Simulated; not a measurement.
# CaTiO3 (model cell, started as cubic perovskite with Ti in the octahedra): a soft mode frozen in

Which phase does CaTiO3 (model cell, started as cubic perovskite with Ti in the octahedra) fall into along its unstable mode, and how much energy does it gain?

Calculated with an electronic-structure code; DFT PBEsol, scalar-relativistic, plane waves, PAW; PAW set soft_1.

## 1. Set-up

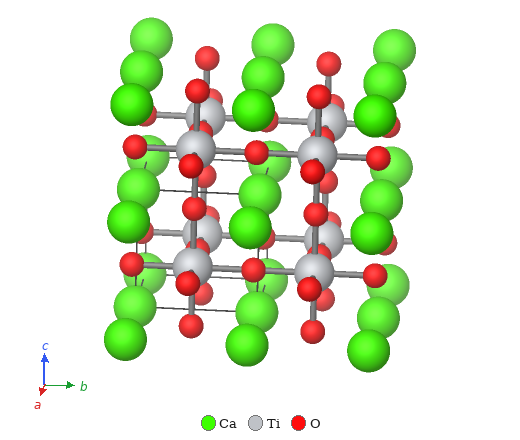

Start, viewed slightly off an axis; calcium green, titanium light grey, oxygen red. 2×2×2 cells are drawn. Some periodic images of atoms are drawn too.

## 2. The dispersion

The cell comes from relaxations at this level that are not shown. Stability and thermal properties need the whole zone. Linear response on a 4×4×4 q mesh gives force constants as far as a supercell of that size would, and the tensors from the zone-centre run are typed in so that the long-range dipole term is interpolated apart.

The input, input.yaml:

```yaml
crystal:
  lattice:
    - [3.8414739575, 0.0, 0.0]
    - [0.0, 3.8414739575, 0.0]
    - [0.0, 0.0, 3.8414739575]
  atoms:
    - { symbol: Ca, position: [0.0, 0.0, 0.0] }
    - { symbol: Ti, position: [0.5, 0.5, 0.5] }
    - { symbol: O, position: [0.5, 0.5, 0.0] }
    - { symbol: O, position: [0.5, 0.0, 0.5] }
    - { symbol: O, position: [0.0, 0.5, 0.5] }
kpoints:
  mp_grid: { grid: [8, 8, 8] }
hamiltonian:
  xc: pbesol
  pseudopotentials: { kind: paw, paw: { folder: soft_1 }, xc_functional: pbe }
scf:
  occupations: { method: fixed }
output:
  eigenvalues: true
phonons:
  method: dfpt
  qmesh: [4, 4, 4]
  temperatures: { t_max: 1000, t_step: 50 }
  qpath:
    path:
      - [[0.0, 0.0, 0.0], [0.0, 0.5, 0.0], [0.5, 0.5, 0.0], [0.0, 0.0, 0.0], [0.5, 0.5, 0.5], [0.0, 0.5, 0.0]]
      - [[0.5, 0.5, 0.5], [0.5, 0.5, 0.0]]
    npoints: 10
  non_analytic_term:
    high_frequency_dielectric_tensor: [[6.2775, 0.0, 0.0], [0.0, 6.2775, 0.0], [0.0, 0.0, 6.2775]]
    born_effective_charges:
      - { species: Ca, tensor: [[2.5789, 0.0, 0.0], [0.0, 2.5789, 0.0], [0.0, 0.0, 2.5789]] }
      - { species: Ti, tensor: [[7.2581, 0.0, 0.0], [0.0, 7.2581, 0.0], [0.0, 0.0, 7.2581]] }
      - { species: O, tensor: [[-2.0228, 0.0, 0.0], [0.0, -2.0228, 0.0], [0.0, 0.0, -5.7914]] }
      - { species: O, tensor: [[-2.0228, 0.0, 0.0], [0.0, -5.7914, 0.0], [0.0, 0.0, -2.0228]] }
      - { species: O, tensor: [[-5.7914, 0.0, 0.0], [0.0, -2.0228, 0.0], [0.0, 0.0, -2.0228]] }
    source: "zone-centre run at this cell"
```

Started as:

```bash
$ dft run input.yaml --threads 8 --pin off --max-ram 16384MiB --backend cpu --events-out ev --progress --plain --runs-dir out
```

Numbers of over 12 decimals in the logs are rounded to 6 here.

Log:

```text
Engine: dft, x86_64-unknown-linux-gnu
Pseudopotentials: kind: paw
Pseudopotential: Ca, paw, valence charge 10, recommended cutoff 420 eV (normal), soft_1/Ca.paw
Pseudopotential: Ti, paw, valence charge 12, recommended cutoff 420 eV (normal), soft_1/Ti.paw
Pseudopotential: O, paw, valence charge 6, recommended cutoff 420 eV (normal), soft_1/O.paw
Functional definition: PBEsol
  exchange = pbesol_x
  correlation = pbesol_c
Crystal: 5 atoms, lattice volume = 56.688 Å³
Basis set: ecut = 420 eV, 1141 PW (Γ), exchange–correlation on 54×54×54 points (8 copies of the dense FFT grid, shifted against one another)
Bands: 25, of which v1, the nominal top of the filled ones, is band 20 counted from 1 (19 counted from 0)
Symmetry: 48 space group operations
k-points: 35 of 512
Non-local potential: Ca, projectors of the file, l = 0: 3, l = 1: 2, l = 2: 2
Non-local potential: Ti, projectors of the file, l = 0: 3, l = 1: 2, l = 2: 3, l = 3: 1
Non-local potential: O, projectors of the file, l = 0: 2, l = 1: 2, l = 2: 1
PAW form: soft (Blöchl's): semilocal exchange-correlation on the pseudo side does not see the compensation charge
PAW frozen core: Ca, regenerated for the run's functional, and the local potential with it (the file was generated under x = pbe(κ = 0.804, μ = 0.219515), c = pbe(β = 0.066725))
PAW frozen core: Ti, regenerated for the run's functional, and the local potential with it (the file was generated under x = pbe(κ = 0.804, μ = 0.219515), c = pbe(β = 0.066725))
PAW frozen core: O, regenerated for the run's functional, and the local potential with it (the file was generated under x = pbe(κ = 0.804, μ = 0.219515), c = pbe(β = 0.066725))
PAW one-centre angular grid: Ca, 110 points (default); XC on 64 Gauss nodes
PAW one-centre angular grid: Ti, 590 points (default); XC on 64 Gauss nodes
PAW one-centre angular grid: O, 110 points (default); XC on 64 Gauss nodes
Initial density: superposition of atomic densities (chi_scale 0.1, normalization cell, long waves kept (reshape's long-wave potential 0.00 eV rms))
Initial wavefunctions: pseudopotential atomic-orbital guess
Functional: x = pbesol(κ = 0.804, μ = 0.123457), c = pbesol(β = 0.046)
SCF iter   1: F=—  HF=-5958.733941 eV  |F-HF|=—  |Δ(HF+E_count)|=         —  Δρ=5.74e-2  dr2=1.53e0  ethr=3.10e-3  ⟨swp⟩=4.8  Hψ=3505  notcnv=0  defer=59
preconditioner: auto → Resta (q_TF=auto, 2.574 Å⁻¹)  ε∞=5.0  [insulator: Δε(μ)=1.828 eV  Ē_g=13.510 eV  n_scr=18 (ndim 8)  ℏωp=27.0 eV  f_vac=0.000  ε∞_Penn≈5.0]
SCF iter   2: F=—  HF=-5958.437704 eV  |F-HF|=—  |Δ(HF+E_count)|=   2.96e-1  Δρ=2.77e-2  dr2=3.86e-1  ethr=3.10e-3  ⟨swp⟩=2.4  Hψ=1815  notcnv=0  defer=62
SCF iter   3: F=—  HF=-5958.419901 eV  |F-HF|=—  |Δ(HF+E_count)|=   1.78e-2  Δρ=1.45e-2  dr2=8.88e-2  ethr=9.66e-4  ⟨swp⟩=2.8  Hψ=2009  notcnv=0  defer=74
SCF iter   4: F=—  HF=-5958.412486 eV  |F-HF|=—  |Δ(HF+E_count)|=   7.41e-3  Δρ=6.57e-3  dr2=2.25e-2  ethr=2.22e-4  ⟨swp⟩=2.8  Hψ=1382  notcnv=0  defer=81
SCF iter   5: F=—  HF=-5958.411603 eV  |F-HF|=—  |Δ(HF+E_count)|=   8.83e-4  Δρ=1.96e-3  dr2=1.87e-3  ethr=5.61e-5  ⟨swp⟩=2.5  Hψ=1253  notcnv=0  defer=92
SCF iter   6: F=—  HF=-5958.412073 eV  |F-HF|=—  |Δ(HF+E_count)|=   4.70e-4  Δρ=4.26e-4  dr2=1.00e-4  ethr=4.66e-6  ⟨swp⟩=2.1  Hψ=1270  notcnv=0  defer=95
SCF iter   7: F=—  HF=-5958.412151 eV  |F-HF|=—  |Δ(HF+E_count)|=   7.79e-5  Δρ=7.31e-5  dr2=3.31e-6  ethr=2.51e-7  ⟨swp⟩=2.2  Hψ=1253  notcnv=0  defer=58
SCF iter   8: F=—  HF=-5958.412150 eV  |F-HF|=—  |Δ(HF+E_count)|=   1.59e-6  Δρ=1.11e-5  dr2=6.82e-8  ethr=8.26e-9  ⟨swp⟩=2.3  Hψ=1394  notcnv=0  defer=53
SCF iter   9: F=—  HF=-5958.412150 eV  |F-HF|=—  |Δ(HF+E_count)|=   2.95e-8  Δρ=1.52e-6  dr2=1.03e-9  ethr=1.71e-10  ⟨swp⟩=2.1  Hψ=1320  notcnv=0  defer=53
SCF iter  10: F=—  HF=-5958.412150 eV  |F-HF|=—  |Δ(HF+E_count)|=  1.99e-10  Δρ=2.05e-7  dr2=1.56e-11  ethr=2.57e-12  ⟨swp⟩=2.0  Hψ=1252  notcnv=0  defer=53
SCF iter  11: F=-5958.412150 eV  HF=-5958.412150 eV  |F-HF|=9.09e-13  |Δ(HF+E_count)|=  2.73e-12  Δρ=2.96e-8  dr2=5.50e-13  ethr=1.00e-12  ⟨swp⟩=11.0  Hψ=5211  notcnv=0
SCF 1 converged in 11 iterations: F = -5958.412150 eV  dr2 = 5.50e-13
  greatest PAW one-centre occupation: 0.998 electrons in one spin orbital (limit 2), on the Ti atom at site 1 (counted from 0), in its partial waves of l = 0
NSCF: frozen V_eff on 35 k-points
NSCF: frozen V_eff on 125 k-points
DFPT response loops at q = (0, 0, 0) (fractional): preconditioner auto → none (the input reference at scf.mixing.eps_inf says where Resta's filter doesn't serve); β = 0.50; Broyden in place of MSR1
NSCF: frozen V_eff on 400 k-points
DFPT response loops at q = (0, 0, 0.25) (fractional): preconditioner auto → Resta (q_TF=auto, 2.574 Å⁻¹)  ε∞=5.6 (no band partly filled); β = 1.00, the filter's whole step (`scf.mixing.beta` (0.50) is not read by the response loops at its default; to damp them type it under 1.00, their step now; it binds the ground state too); Broyden in place of MSR1
NSCF: frozen V_eff on 250 k-points
DFPT response loops at q = (0, 0, -0.5) (fractional): mixed as the last ones told, above
NSCF: frozen V_eff on 640 k-points
DFPT response loops at q = (0, 0.25, 0.25) (fractional): mixed as the last ones told, above
NSCF: frozen V_eff on 400 k-points
DFPT response loops at q = (0, 0.25, -0.5) (fractional): mixed as the last ones told, above
NSCF: frozen V_eff on 250 k-points
DFPT response loops at q = (0, -0.5, -0.5) (fractional): mixed as the last ones told, above
NSCF: frozen V_eff on 1024 k-points
DFPT response loops at q = (0.25, 0.25, 0.25) (fractional): mixed as the last ones told, above
NSCF: frozen V_eff on 640 k-points
DFPT response loops at q = (0.25, 0.25, -0.5) (fractional): mixed as the last ones told, above
NSCF: frozen V_eff on 400 k-points
DFPT response loops at q = (0.25, -0.5, -0.5) (fractional): mixed as the last ones told, above
NSCF: frozen V_eff on 250 k-points
DFPT response loops at q = (-0.5, -0.5, -0.5) (fractional): mixed as the last ones told, above
SCF converged after 11 iterations
Free energy (F): -5958.412150 eV
Harris-Foulkes:  -5958.412150 eV  (|F-HF|=9.09e-13)
Internal energy: -5958.412150 eV  (E = F + TS)
E sigma→0 (E₀):  -5958.412150 eV
Fermi energy:    9.386389 eV
--- Per-component energies (eV) ---
  E_band       = -275.863639
  E_kinetic    = 1039.873223
  E_local      = -2489.271646  (includes V_loc(G=0)·N_el)
  E_nonlocal   = 307.181632
  E_hartree    = 908.755889
  E_xc         = -456.940023
  E_vxc        = -579.173273  (∫ρ·V_xc dr)
  E_paw        = -2329.262140  (= ΣΔE_a)
  E_vpaw       = -371.987595  (= ΣTr[D̂ρ^β])
  E_aug_tail   = 0.002268  (compensation charges beyond the density's cutoff)
  E_ewald      = -2939.115396
  E_core_change = 0.364043  (= ΣΔE_core)
  E_smearing   = -0.000000  (= −TS)
  E_closure    = 0.000000  (closes the sum)
  Σ components = -5958.412150   (vs F -5958.412150, Δ=0.00e0)
--- Band table (eV; the first three rows and the last of 35) ---
  k-point 0: bands = [... 16 lower, 8.1539, 8.9513, 8.9513, 8.9513, 11.2801, 11.2801, 11.2801, 13.9229, ... 1 higher]
  k-point 1: bands = [... 16 lower, 8.0114, 8.4216, 8.8591, 8.8591, 11.3086, 11.6650, 11.6650, 14.0163, ... 1 higher]
  k-point 2: bands = [... 16 lower, 7.4610, 7.7002, 8.7453, 8.7453, 11.3800, 12.4422, 12.4422, 14.0695, ... 1 higher]
  k-point 34: bands = [... 16 lower, 4.9663, 9.3864, 9.3864, 9.3864, 14.0947, 14.0947, 14.0947, 15.1710, ... 1 higher]
--- Phonons (Γ-DFPT): 4 representative perturbations + reference (Σ response iterations 12) ---
  ASR residual: 1.943e-4 → 0.000e0 eV/Å²; symmetrization residual: 7.045e-6 eV/Å²
  ASR residual per site (eV/Å²): 3.82e-6 4.64e-5 1.94e-4 1.94e-4 1.94e-4
  Γ frequencies (cm⁻¹): -141.97 -141.97 -141.97 0.00 0.00 0.00 148.06 148.06 148.06 173.81 173.81 173.81 586.30 586.30 586.30
--- Phonons (arbitrary-q DFPT): 10 irreducible q on the 4×4×4 mesh ---
  q = [0.0000, 0.0000, 0.0000] (star 1, of the zone-centre solve; hermiticity 8.98e-7, symmetrization 3.28e-13): -141.97 -141.97 -141.97 -0.00 0.00 0.00 148.06 148.06 148.06 173.81 173.81 173.81 586.30 586.30 586.30
  q = [0.0000, 0.0000, 0.2500] (star 6, 9 solved perturbations in 1560 linear systems a pass and spin channel, the states on 200 of 512 k-point pairs; hermiticity 2.28e-7, symmetrization 2.71e-14): -95.31 -95.31 76.49 76.49 155.24 155.78 155.78 184.58 212.08 222.30 222.30 472.48 576.51 576.51 825.60
  q = [0.0000, 0.0000, -0.5000] (star 3, 9 solved perturbations in 975 linear systems a pass and spin channel, the states on 125 of 512 k-point pairs; hermiticity 1.88e-7, symmetrization 4.87e-14): 42.80 42.80 84.76 84.76 130.29 130.29 199.94 209.55 262.42 284.13 284.13 528.77 564.88 564.88 809.91
  q = [0.0000, 0.2500, 0.2500] (star 12, 9 solved perturbations in 2460 linear systems a pass and spin channel, the states on 320 of 512 k-point pairs; hermiticity 2.65e-7, symmetrization 2.22e-14): -94.76 -44.92 50.53 102.77 131.36 181.70 200.25 204.37 229.48 319.08 363.47 469.44 566.43 590.84 845.96
  q = [0.0000, 0.2500, -0.5000] (star 12, 15 solved perturbations on 200 of 512 k-point pairs; hermiticity 1.98e-7, symmetrization 1.13e-14): -100.51 53.58 61.25 68.49 127.01 192.08 210.00 238.33 282.13 384.66 386.74 515.98 554.35 582.38 841.31
  q = [0.0000, -0.5000, -0.5000] (star 3, 9 solved perturbations in 975 linear systems a pass and spin channel, the states on 125 of 512 k-point pairs; hermiticity 2.09e-7, symmetrization 1.40e-13): -197.19 18.64 18.64 75.84 127.31 234.04 234.04 280.00 280.00 437.67 494.95 494.95 541.60 573.82 853.36
  q = [0.2500, 0.2500, 0.2500] (star 8, 4 solved perturbations in 1376 linear systems a pass and spin channel, the states on 512 of 512 k-point pairs; hermiticity 2.25e-7, symmetrization 1.01e-13): -79.91 -79.91 -68.89 74.73 74.73 88.46 297.31 302.15 302.15 365.43 365.43 465.27 578.80 578.80 865.14
  q = [0.2500, 0.2500, -0.5000] (star 12, 9 solved perturbations in 2460 linear systems a pass and spin channel, the states on 320 of 512 k-point pairs; hermiticity 1.80e-7, symmetrization 8.72e-14): -120.98 -86.01 -59.07 68.00 73.21 96.69 298.48 311.83 374.85 382.28 404.39 501.23 565.38 571.97 865.87
  q = [0.2500, -0.5000, -0.5000] (star 6, 9 solved perturbations in 1560 linear systems a pass and spin channel, the states on 200 of 512 k-point pairs; hermiticity 1.97e-7, symmetrization 1.16e-14): -202.71 -107.94 -107.94 86.42 86.42 87.78 316.39 371.35 371.35 430.78 477.34 477.34 554.70 560.09 876.20
  q = [-0.5000, -0.5000, -0.5000] (star 1, 4 solved perturbations in 350 linear systems a pass and spin channel, the states on 125 of 512 k-point pairs; hermiticity 9.27e-8, symmetrization 7.98e-14): -208.25 -208.25 -208.25 94.87 94.87 94.87 423.85 423.85 423.85 445.77 445.77 445.77 544.91 544.91 888.63
  sum rule: each row above includes the acoustic sum rule's correction from the zone centre's row sums; it moved no ω² by more than (1.82 cm⁻¹)²
  mesh force constants: q→R imaginary residual 1.40e-18; ASR residual 1.943e-4 → 0.000e0 eV/Å²; symmetrization residual 1.776e-14 eV/Å²
  interpolated dispersion: 63 rows × 15 modes
  density of states and harmonic sums: on the 16×16×16 q-mesh, interpolated from the force constants of a 4×4×4 supercell (with the dipole–dipole term of supplied tensors)
  largest difference from the sums on the solved wave vectors: F 6.61e-2 eV, S 9.08e-5 and C_V 2.45e-5 eV/K
  zero-point energy: 0.272969 eV/cell   skipped modes (ω ≤ 0): 315, of them read as no rigid motion or as one in doubt: 312 (1.870e0 modes/cell left out, lowest -208.25 cm⁻¹)   left out of the sums: 1.25e-1 of the cell's modes: C_V's classical limit lies that fraction below 3 k_B per atom; for a crystal, a wire or a layer, F and S can be off by more, and a phonons.interpolated_qmesh denser along its periods is the remedy for the sampling
```

It took 6.2 min on 8 threads of Intel Xeon at 2.70GHz, shared host; peak memory 2.1 GiB.

The column dr2 measures how far the density is from self-consistency, as an energy; F and HF (Harris–Foulkes) agree once it is small.

Numbers from this step:

```
gap on the k-mesh                                       : 1.894 eV
volume per atom                                         : 11.34 Å³
sum-rule residual before enforcement                    : 1.94e-4 eV/Å²
lowest frequency on the path                            : -208.2 cm⁻¹
point group                                             : m-3m
highest frequency on the path or at a solved wavevector : 888.6 cm⁻¹
highest optical mode at the zone centre (no LO-TO term) : 586.3 cm⁻¹
lowest optical zone-centre mode                         : -142.0 cm⁻¹
lowest mode on the q mesh (acoustic modes at Γ apart)   : -208.2 cm⁻¹
```

Frequencies (cm⁻¹) solved at each irreducible wavevector; negative means imaginary. Frequencies by wavevector, by row:

| q in reciprocal lattice units | star | mode 1 | mode 2 | mode 3 | mode 4 | mode 13 | mode 14 | mode 15 |
| --- | --- | --- | --- | --- | --- | --- | --- | --- |
| 0 0 0 | 1 | -142 | -142 | -142 | 0 | 586.3 | 586.3 | 586.3 |
| 0 0 0.25 | 6 | -95.3 | -95.3 | 76.5 | 76.5 | 576.5 | 576.5 | 825.6 |
| 0 0 -0.5 | 3 | 42.8 | 42.8 | 84.8 | 84.8 | 564.9 | 564.9 | 809.9 |
| 0 0.25 0.25 | 12 | -94.8 | -44.9 | 50.5 | 102.8 | 566.4 | 590.8 | 846 |
| 0 0.25 -0.5 | 12 | -100.5 | 53.6 | 61.2 | 68.5 | 554.4 | 582.4 | 841.3 |
| 0 -0.5 -0.5 | 3 | -197.2 | 18.6 | 18.6 | 75.8 | 541.6 | 573.8 | 853.4 |
| 0.25 0.25 0.25 | 8 | -79.9 | -79.9 | -68.9 | 74.7 | 578.8 | 578.8 | 865.1 |
| 0.25 0.25 -0.5 | 12 | -121 | -86 | -59.1 | 68 | 565.4 | 572 | 865.9 |
| 0.25 -0.5 -0.5 | 6 | -202.7 | -107.9 | -107.9 | 86.4 | 554.7 | 560.1 | 876.2 |
| -0.5 -0.5 -0.5 | 1 | -208.2 | -208.2 | -208.2 | 94.9 | 544.9 | 544.9 | 888.6 |

Interpolated from a 4×4×4 q mesh, with the LO-TO term (at Γ the limit along the path; where Γ stands inside the path, tables give the limit on arrival). Phonon branches along the path, in cm⁻¹:

| point | branch 1 | branch 2 | branch 3 | branch 4 | branch 12 | branch 13 | branch 14 | branch 15 |
| --- | --- | --- | --- | --- | --- | --- | --- | --- |
| Γ | -142 | -142 | 0 | 0 | 429 | 586 | 586 | 830 |
| X | 43 | 43 | 85 | 85 | 529 | 565 | 565 | 810 |
| M | -197 | 19 | 19 | 76 | 495 | 542 | 574 | 853 |
| Γ | -142 | -142 | 0 | 0 | 429 | 586 | 586 | 830 |
| R | -208 | -208 | -208 | 95 | 446 | 545 | 545 | 889 |
| X | 43 | 43 | 85 | 85 | 529 | 565 | 565 | 810 |
| jump to R | -208 | -208 | -208 | 95 | 446 | 545 | 545 | 889 |
| M | -197 | 19 | 19 | 76 | 495 | 542 | 574 | 853 |

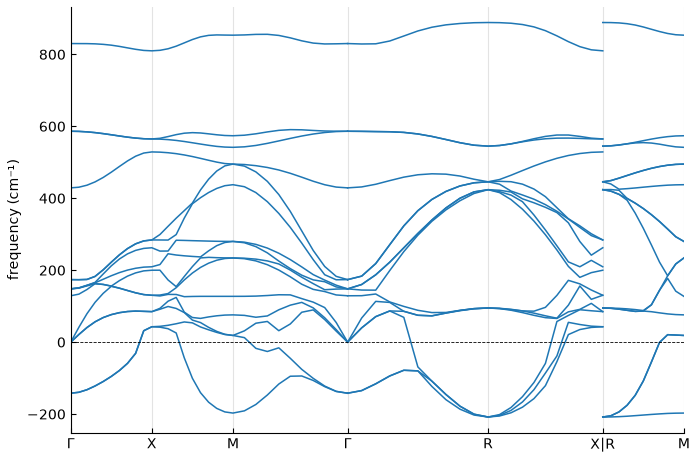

Phonon branches along the path.

Symmetry leaves 10 wavevectors to solve. The lowest mode among them, the acoustic zeros apart, lies at q = (-0.5, -0.5, -0.5) and is imaginary, 208.2i cm⁻¹, so the energy falls along it.

## 3. The mode frozen in, largest atomic shift 0 Å

The mode followed lies at q = (0.25, -0.5, -0.5) with frequency 202.7i cm⁻¹, one of the unstable modes though not the softest. At small amplitude the distorted cell has space group no. 140 by a symmetry search on the positions. The undistorted cell that holds it gives the zero of energy on the same k mesh.

System of this step: CaTiO3 (model cell, started as cubic perovskite with Ti in the octahedra). Symmetry: Pm-3m, No. 221, cubic system. The conventional cell has a = 3.841 Å, b = 3.841 Å, c = 3.841 Å, α = 90.00°, β = 90.00°, γ = 90.00°. Nearest to Ca lie 12 O at 2.72 Å. Nearest to Ti lie 6 O at 1.92 Å. Nearest to O lie 2 Ti at 1.92 Å and 4 Ca at 2.72 Å. O has 2 Ti at 1.92 Å and 4 Ca at 2.72 Å nearest. Farther neighbours and most contacts between anions are not listed.

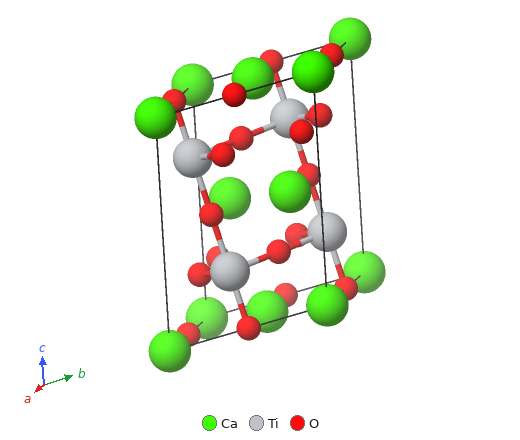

The cell of this step (calcium green, titanium light grey, oxygen red). Some periodic images of atoms are drawn too.

The input, input.yaml:

```yaml
crystal:
  lattice:
    - [0.0, -3.8414739575, -3.8414739575]
    - [0.0, -3.8414739575, 3.8414739575]
    - [-7.6829479151, -3.8414739575, 0.0]
  atoms:
    - { symbol: Ca, position: [0.0, 0.0, 0.0] }
    - { symbol: Ca, position: [0.5, 0.5, 0.0] }
    - { symbol: Ca, position: [0.75, 0.75, 0.5] }
    - { symbol: Ca, position: [0.25, 0.25, 0.5] }
    - { symbol: Ti, position: [0.375, 0.875, 0.25] }
    - { symbol: Ti, position: [0.875, 0.375, 0.25] }
    - { symbol: Ti, position: [0.125, 0.625, 0.75] }
    - { symbol: Ti, position: [0.625, 0.125, 0.75] }
    - { symbol: O, position: [0.125, 0.125, 0.25] }
    - { symbol: O, position: [0.625, 0.625, 0.25] }
    - { symbol: O, position: [0.875, 0.875, 0.75] }
    - { symbol: O, position: [0.375, 0.375, 0.75] }
    - { symbol: O, position: [0.625, 0.125, 0.25] }
    - { symbol: O, position: [0.125, 0.625, 0.25] }
    - { symbol: O, position: [0.375, 0.875, 0.75] }
    - { symbol: O, position: [0.875, 0.375, 0.75] }
    - { symbol: O, position: [0.25, 0.75, 0.5] }
    - { symbol: O, position: [0.75, 0.25, 0.5] }
    - { symbol: O, position: [0.0, 0.5, 1.0] }
    - { symbol: O, position: [0.5, 0.0, 1.0] }
kpoints:
  mp_grid: { grid: [6, 6, 6] }
hamiltonian:
  xc: pbesol
  pseudopotentials: { kind: paw, paw: { folder: soft_1 }, xc_functional: pbe }
scf:
  occupations: { method: gaussian, width: 0.02 }
output:
  forces: true
  stress: true
  eigenvalues: true
```

Log:

```text
[...]
Crystal: 20 atoms, lattice volume = 226.753 Å³
Basis set: ecut = 420 eV, 4457 PW (Γ), exchange–correlation on 80×80×120 points (8 copies of the dense FFT grid, shifted against one another)
Bands: 100, of which v1, the nominal top of the filled ones, is band 80 counted from 1 (79 counted from 0)
Symmetry: 64 space group operations
[...]
k-points: 30 of 216
[...]
k-point 0: bands = [... 76 lower, 8.9513, 8.9513, 9.3352, 9.3352, 11.2801, 11.2801, 11.2801, 11.4873, ... 9 higher]
  k-point 1: bands = [... 76 lower, 9.0360, 9.0360, 9.3101, 9.3607, 11.2931, 11.4637, 11.4637, 11.4725, ... 9 higher]
  k-point 2: bands = [... 76 lower, 9.2921, 9.2964, 9.2964, 9.3795, 11.3292, 11.4326, 11.9086, 11.9086, ... 9 higher]
  k-point 29: bands = [... 76 lower, 8.4585, 8.5475, 9.0248, 9.2233, 11.6466, 12.0421, 12.9765, 13.2942, ... 9 higher]
[key lines of the parts left out:]
SCF converged after 9 iterations
Free energy (F): -23833.648543 eV
Fermi energy:    10.333235 eV
P = ⅓ Tr σ = -0.0045 GPa (-0.045 kbar)
```

The job ended after 12 s (8 threads; peak memory 1.5 GiB).

Numbers from this step:

| Item | Value |
| --- | --- |
| pressure | -0.004520 GPa |
| energy from the undistorted cell | 0 meV/atom |

At this level the gap is 1.89 eV on the k-mesh of the self-consistent run, which can miss the band edges.

[end of part 1 of 2]

[Logs are printed without paths, hosts, clocks, repeated set-up lines and the standing remarks that a program may print on its own settings, such as how far it seeks lower states.]

[Hosts, paths, dates, database ids (printed as entryN), source tags and the programs' standing remarks are cut or masked in the printed files.]
